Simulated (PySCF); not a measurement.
**EPR calculation of C4H9FNS**

C4H9FNS, multiplicity 2, computed with UKS B3LYP, pcH-1 on C F H N S, non-relativistic, mean-field spin-orbit, GIAO (PySCF 2.14.0).

It belongs to a series of runs on one base structure; here: H added to sp2 C.

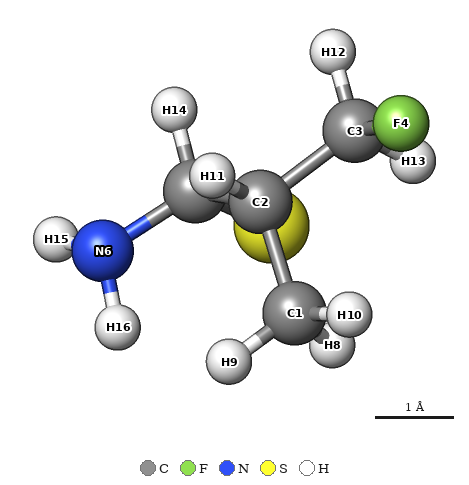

*The structure as given in the input (ball-and-stick view, seen at a tilt; atoms are numbered from 1 in the order of the input).*

Input
```
{"job": {"kind": "epr", "basis": "pcH-1"}, "charge": 0, "multiplicity": 2}
C     -0.520714    -1.401602    -0.113726
C     -0.334021     0.082561    -0.420999
C     -1.528536     0.884121     0.094478
F     -2.650094     0.571430    -0.630716
C      0.963999     0.649389     0.164791
N      2.111946    -0.009179    -0.362012
S      0.945409     0.574928     2.011791
H     -0.417794    -1.582166     0.955155
H      0.206263    -2.005472    -0.650595
H     -1.514769    -1.712677    -0.424767
H     -0.280224     0.217038    -1.507069
H     -1.370616     1.961832    -0.019236
H     -1.748527     0.647827     1.140490
H      1.036030     1.717058    -0.067693
H      2.976234     0.410818    -0.043372
H      2.117816    -0.996960    -0.137932
```

The first line tells a small driver script what to run in PySCF; the rest is the geometry in Å.

Command:
```bash
OMP_NUM_THREADS=1 python <driver script> task.json out
```

What the program printed
```
UKS, coarse grid
  cycle   1  E = -710.54605793  |g| = 4.17e-01
  cycle   2  E = -710.51397057  |g| = 5.50e-01
  cycle   3  E = -710.61330662  |g| = 6.86e-02
  cycle   4  E = -710.61470980  |g| = 3.41e-02
  cycle   5  E = -710.61521333  |g| = 7.77e-03
  cycle   6  E = -710.61526670  |g| = 7.03e-03
  cycle   7  E = -710.61529791  |g| = 1.98e-03
  cycle   8  E = -710.61530580  |g| = 1.94e-03
  cycle   9  E = -710.61531088  |g| = 4.84e-04
UKS, final grid
  cycle   1  E = -710.61534578  |g| = 4.95e-04
  cycle   2  E = -710.61534676  |g| = 6.86e-04
  cycle   3  E = -710.61534733  |g| = 2.98e-04
  cycle   4  E = -710.61534802  |g| = 2.91e-04
  cycle   5  E = -710.61535048  |g| = 2.71e-04
  cycle   6  E = -710.61535267  |g| = 2.47e-04
  cycle   7  E = -710.61535939  |g| = 2.08e-04
  cycle   8  E = -710.61536349  |g| = 1.78e-04
  cycle   9  E = -710.61536369  |g| = 1.33e-04
  cycle  10  E = -710.61536547  |g| = 1.24e-04
  cycle  11  E = -710.61536562  |g| = 3.42e-05
  cycle  12  E = -710.61536563  |g| = 9.44e-06
  cycle  13  E = -710.61536563  |g| = 1.49e-05
E = -710.61536563 Eh   <S^2> = 0.7532 (exact 0.7500)
g shifts (ppm)      1          2          3
  rmc          -231       -231       -231
  gc             -3         58         37
  oz_so        -464      17299     567553
  total        -636      17127     567440
hyperfine (MHz)  atom isotope    a_iso     a_fc   dipolar eigenvalues
    0   13C      -0.72      -0.72     -0.56     -0.30      0.85
    1   13C      -1.45      -1.45     -1.04     -0.56      1.60
    2   13C      10.29      10.29     -0.99     -0.31      1.30
    3   19F       3.14       3.14     -6.25     -5.45     11.69
    4   13C     -17.31     -17.31     -1.49     -0.63      2.11
    5   14N      -1.50      -1.50     -7.68     -7.67     15.34
    6   33S      11.29      11.29    -83.16    -82.46    165.61
    7    1H       0.59       0.59     -2.99     -2.17      5.16
    8    1H      -0.00      -0.00     -1.53     -0.96      2.48
    9    1H       0.53       0.53     -1.01     -0.82      1.83
   10    1H       0.73       0.73     -1.72     -0.63      2.35
   11    1H      -0.32      -0.32     -2.05     -1.77      3.82
   12    1H       4.94       4.94     -4.34     -2.21      6.55
   13    1H       2.16       2.16     -5.01     -1.53      6.54
   14    1H      -5.78      -5.78    -10.69     -1.39     12.08
   15    1H      -7.22      -7.22    -10.61     -1.14     11.76
```

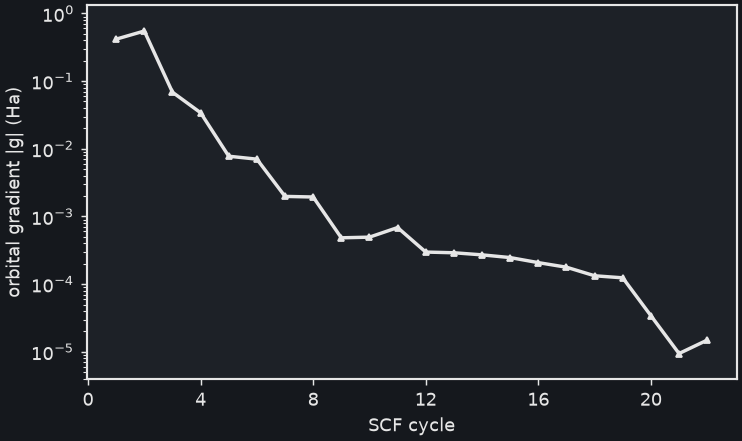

*Convergence of the self-consistent field: orbital gradient |g| against the SCF cycle.*

All cycles printed in the log are drawn one after another.

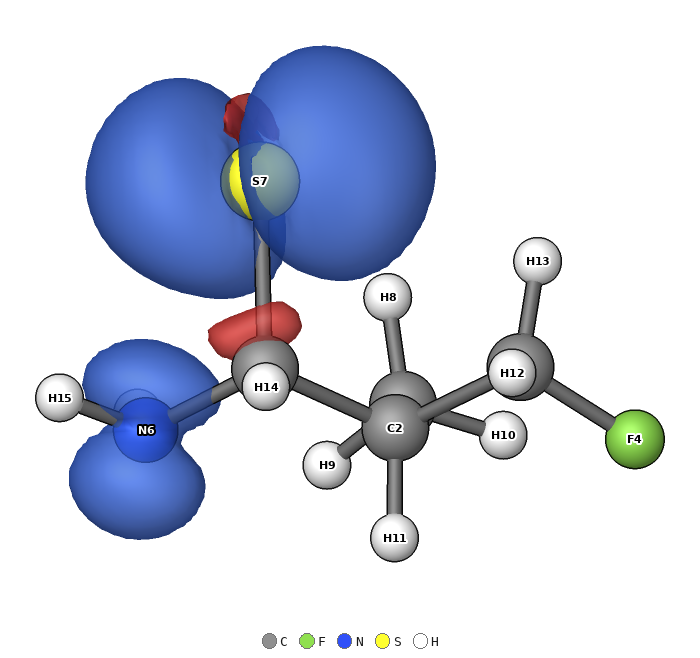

*Isosurfaces of the spin density at +0.015 (blue) and −0.015 e/Å³ (red), seen from the side.*

The unpaired spin (1 electron) lies mostly on S7 (about 0.8) and N6 (about 0.1), in electrons by Hirshfeld's partition.

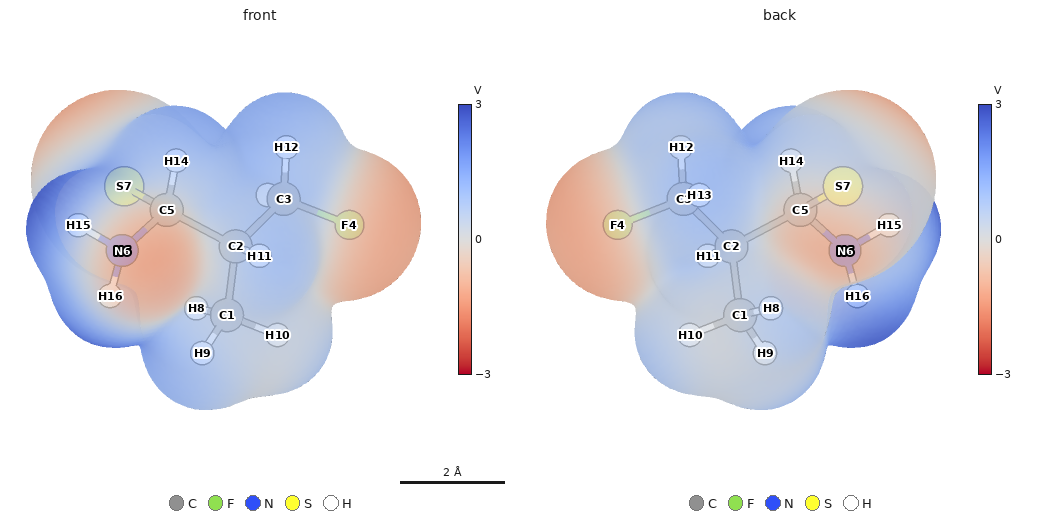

*The electrostatic potential painted on the density surface at 0.004 e/bohr³, seen at a tilt and from behind; the colour scale runs from red (negative) to blue (positive).*

A positive charge is drawn to the negative regions and a negative charge to the positive ones.

Results in brief

| quantity | value |
| --- | --- |
| outcome | converged |
| total energy | −710.615366 hartree |
| ⟨S²⟩ | 0.753 |
| isotropic g | 2.1970 |
| hardware | 1 CPU thread, shared host |
| wall time | 99 s |
| peak memory | 1.1 GiB |

Checks after the run noted: orbitally degenerate or nearly so: second-order g, spin-orbit hyperfine and D do not apply.

Hardware: one thread of Arm Neoverse V1. The machine was shared with other jobs.
